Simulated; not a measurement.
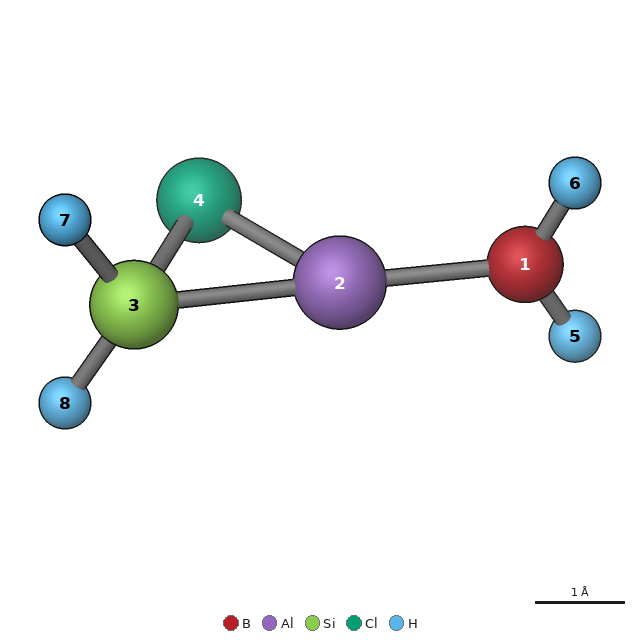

The species has charge +1 and is a spin singlet. The geometry was computed by an optimisation with PBE0-D4/def2-TZVP. No frequency run is at hand to confirm it as a minimum.

Give the bond lengths.

```csv
bond,length (Å)
B1–Al2,2.127
B1–H5,1.189
B1–H6,1.189
Al2–Si3,2.369
Al2–Cl4,2.308
Si3–Cl4,2.245
Si3–H7,1.477
Si3–H8,1.476
```

The PBE0-D4/def2-TZVP run behind this (8 atoms in its input) took 24 s of wall time on 2 threads of Arm Neoverse V2. The host was shared, and the program was a development build.
